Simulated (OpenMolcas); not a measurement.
**AlIF2 (SMILES [F][Al]([F])[I]): levels of theory compared**

Aim: a comparison of 6 runs (HF/3-21G, B3LYP/3-21G, PBE0/def2-SVP, RI-MP2/def2-SVP, CISD/ANO-RCC-MB, CCSD/def2-SVP) of AlIF2. 

The results are computed with OpenMolcas 26.06.

7 further runs of the same task are left out: 7 set aside as unsound or not needed.

### 1 The structure to begin with

AlIF2: 4 atoms, total charge 0, spin state singlet. As SMILES, `[F][Al]([F])[I]`. The coordinates come from a PBE0-D4/def2-TZVP relaxation.

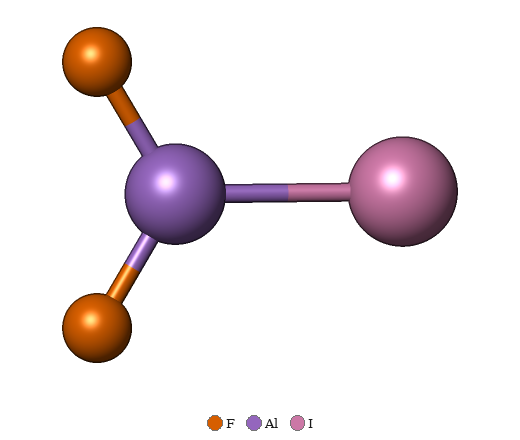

The structure, seen from a chosen angle (fluorine orange, aluminium purple, iodine pink).

### 2 Energy and gradient at HF/3-21G (run 1)

test.inp

```
&GATEWAY
 BasLib=$CurrDir
 Coord
 4
 angstrom
 F        1.129300       0.622700       1.165200
 Al       0.143500      -0.114200       0.091500
 F        0.299600      -1.724600      -0.131700
 I       -1.516900       1.155900      -1.145300
 Basis=3-21G
 Group=NoSym

&SEWARD

&SCF
 Thresholds=1e-10 1e-07 1e-07 1e-05
 PrOrbitals=0

&ALASKA
```

The basis set 3-21G is read from a file made from the Basis Set Exchange's data (not shown).

Started as:

```sh
$ export MOLCAS_MEM=1860
$ pymolcas test.inp > test.log
```

The program printed:

```text
--- Start Module: gateway ---
[...]
--- Stop Module: gateway /rc=_RC_ALL_IS_WELL_ ---
[...]
      Basis functions           62
[...]
--- Start Module: scf ---
[...]
       Convergence after  12 Iterations
[...]
::    Total SCF energy                              -7325.9054154001
[...]
      Total spin, S                                     0.0000000000
[...]
      Total electronic charge=   84.000000
      Total            charge=   -0.000000
[...]
      Dipole Moment (debye):
      Origin of the operator (angstrom)=   -0.8416    0.6393   -0.6423
                   X= -1.4902E-01               Y=  1.1404E-01               Z= -1.1078E-01           Total=  2.1791E-01
      Quadrupole Moment (debye*angstrom):
[...]
--- Stop Module: scf /rc=_RC_ALL_IS_WELL_ ---
[...]
--- Start Module: alaska ---
[...]
 *              Molecular gradients               *
 **************************************************
  Irreducible representation: a
 ------------------------------------------------------------------------------------------
                              X                       Y                       Z
 ------------------------------------------------------------------------------------------
  F1               -4.29533166583340E-03    2.05892911420591E-03   -3.47949988440277E-03
  AL2              -6.86356406094468E-03    5.23487673146228E-03   -5.11392382220954E-03
  F3               -3.61657365025625E-03    4.01039851872653E-03   -2.41143346935191E-03
  I4                1.47754693769784E-02   -1.13042043643929E-02    1.10048571759087E-02
 ------------------------------------------------------------------------------------------
--- Stop Module: alaska /rc=_RC_ALL_IS_WELL_ ---
[...]
```

It took 3.9 s on 1 thread of Arm Neoverse V2, shared host; peak memory 0.4 GiB.

### 3 Energy and forces at B3LYP/3-21G (run 2)

run.input

```
&GATEWAY
 BasLib
 $CurrDir
 BasisSet
 F.3-21G....
 F1 1.129300 0.622700 1.165200 angstrom
 F3 0.299600 -1.724600 -0.131700 angstrom
 End of Basis
 BasisSet
 Al.3-21G....
 Al2 0.143500 -0.114200 0.091500 angstrom
 End of Basis
 BasisSet
 I.3-21G....
 I4 -1.516900 1.155900 -1.145300 angstrom
 End of Basis

&SEWARD
 GridInput
 Grid=UltraFine
 End of Grid

&SCF
 KSDFT
 B3LYP
 Thresholds
 1e-10 1e-07 1e-07 1e-05
 PrOrbitals
 1 2

&ALASKA
```

The basis set 3-21G is read from a file made from the Basis Set Exchange's data (not shown).

Started as:

```sh
$ export MOLCAS_MEM=1860
$ pymolcas run.input > run.log
```

The program printed:

```text
--- Start Module: gateway ---
[...]
--- Stop Module: gateway /rc=_RC_ALL_IS_WELL_ ---
[...]
      Basis functions           62
[...]
--- Start Module: scf ---
[...]
       Convergence after  12 Iterations
[...]
::    Total KS-DFT energy                           -7329.9029963499
[...]
      Total spin, S                                     0.0000000000
[...]
      Total electronic charge=   84.000000
      Total            charge=   -0.000000
[...]
      Dipole Moment (debye):
      Origin of the operator (angstrom)=   -0.8416    0.6393   -0.6423
                   X= -1.8725E-01               Y=  1.4328E-01               Z= -1.3932E-01           Total=  2.7386E-01
      Quadrupole Moment (debye*angstrom):
[...]
--- Stop Module: scf /rc=_RC_ALL_IS_WELL_ ---
[...]
--- Start Module: alaska ---
[...]
 *              Molecular gradients               *
 **************************************************
  Irreducible representation: a
 ------------------------------------------------------------------------------------------
                              X                       Y                       Z
 ------------------------------------------------------------------------------------------
  F1               -1.37561604282226E-02   -4.39627963238109E-03   -1.36433307096837E-02
  F3               -5.45785386049147E-03    1.91110068750824E-02   -6.65323877779483E-04
  AL2               5.15360881868610E-03   -3.95758240534683E-03    3.83632718946281E-03
  I4                1.40604054700404E-02   -1.07571448373598E-02    1.04723273979950E-02
 ------------------------------------------------------------------------------------------
--- Stop Module: alaska /rc=_RC_ALL_IS_WELL_ ---
[...]
```

It took 7.5 s on 1 thread of Arm Neoverse V2, shared host; peak memory 0.4 GiB.

Runs 3 to 5 aren't shown in full; the table further down has their settings and results.

### 4 The energy at CCSD/def2-SVP (core potential) (run 6)

struct.xyz

```xyz
4

F      1.129300     0.622700     1.165200
Al     0.143500    -0.114200     0.091500
F      0.299600    -1.724600    -0.131700
I     -1.516900     1.155900    -1.145300
```

job.inp

```
>>> EXPORT MOLCAS_PRINT=2

&GATEWAY
  BasLib
  $CurrDir
  Coord
  struct.xyz
  Basis
  def2-SVP
  Group
  NoSym

&SEWARD

&SCF
  Thresholds
  1e-10 1e-07 1e-07 1e-05
  PrOrbitals
  0

&RASSCF
  FileOrb
  $Project.ScfOrb
  Spin
  1
  Nactel
  0 0 0
  Inactive
  28
  Ras2
  0
  OutOrbitals
  Canonical
  OrbListing
  Nothing

&MOTRA
  JobIph
  Frozen
  11

&CCSDT
  CCSD
  Iterations
  80
  Accuracy
  1e-08
  Extrapolation
  5 4
```

The basis set def2-SVP is read from a file made from the Basis Set Exchange's data (not shown).

Started as:

```sh
$ export MOLCAS_MEM=1860
$ pymolcas job.inp > job.log
```

The program printed:

```text
--- Start Module: gateway ---
[...]
--- Stop Module: gateway /rc=_RC_ALL_IS_WELL_ ---
[...]
      Basis functions           72
[...]
       Convergence after  12 Iterations
[...]
::    Total SCF energy                               -737.4249695794
[...]
      Total spin, S                                     0.0000000000
[...]
      Number of active orbitals                  0
[...]
      Spin quantum number                      0.0
[...]
      Active orbitals                            0
[...]
      Number of CSFs                             1
[...]
      Number of root(s) required                 1
[...]
      Convergence after  4 iterations
[...]
      Natural orbitals and occupation numbers for root  1
      ************************************************************************************************************************
      *                                                    Final results                                                     *
      ************************************************************************************************************************
[...]
::    RASSCF root number  1 Total energy:   -737.42496958
[...]
      Total electronic charge=   56.000000
      Total            charge=   -0.000000
[...]
      Dipole Moment (debye):
      Origin of the operator (angstrom)=   -0.8416    0.6393   -0.6423
                   X= -5.6503E-01               Y=  4.3220E-01               Z= -4.2068E-01           Total=  8.2646E-01
      Quadrupole Moment (debye*angstrom):
[...]
--- Start Module: motra ---
[...]
      *** WARNING: Default frozen orbitals is overwritten by user input.
      *** Default values:   4
[...]
--- Stop Module: motra /rc=_RC_ALL_IS_WELL_ ---
--- Start Module: ccsdt ---
[...]
      Convergence after                    16  Iterations
      Total energy (diff) :    -737.98014472      -0.00000001
[...]
--- Stop Module: ccsdt /rc=_RC_ALL_IS_WELL_ ---
[...]
```

It took 24 s on 1 thread of Arm Neoverse V2, shared host; peak memory 0.42 GiB.

### 5 The series

```csv
run,level,integration grid,integral approximation,energy (Eh),dipole moment (D) of the reference,HOMO energy (eV),LUMO energy (eV),wall time
1,HF/3-21G,–,none,-7325.905415,0.22,-10.89,1.78,3.9 s
2,B3LYP/3-21G,UltraFine,none,-7329.902996,0.27,-7.95,-1.65,7.5 s
3,PBE0/def2-SVP (core potential),UltraFine,none,-739.494308,0.86,-8.32,-1.45,12 s
4,"RI-MP2/def2-SVP (Cholesky decomposition, core potential)",–,CD medium,-737.969077,0.83,-10.90,1.58,3.3 s
5,CISD/ANO-RCC-MB (DKH2),–,none,-7552.399858,0.12,-11.34,1.47,6 s
6,CCSD/def2-SVP (core potential),–,none,-737.980145,0.83,-10.90,1.58,24 s
```

### 6 Results

| quantity | value |
| --- | --- |
| run 6: total energy | -737.98014 Eh |
| run 6: dipole moment (mean-field density) | 0.83 D |
| run 6: HOMO energy (Hartree–Fock orbitals) | -10.90 eV |
| run 6: LUMO energy (Hartree–Fock orbitals) | 1.58 eV |
| run 6: HOMO–LUMO gap (Hartree–Fock orbitals) | 12.49 eV |
| run 6: correlation energy (11 core orbitals frozen) | -555.2 mEh |

In words: Over runs 1, 2, 3 the dipole moment (its size) runs from 0.22 D (HF/3-21G) to 0.86 D (PBE0/def2-SVP). The two ends differ in method and basis and core potential. Over runs 1, 2, 3 the HOMO–LUMO gap runs from 6.30 eV (B3LYP/3-21G) to 12.67 eV (HF/3-21G). Exact exchange widens orbital gaps. Totals of different functionals can't be ranked against each other. Some runs of one species differ in core potentials or relativity; totals across that change don't compare. In run 5 the basis is minimal, so the values are rough. In runs 1, 2 relativity is left out where basis or elements ask for it. All runs together took 56 s, the longest 24 s.
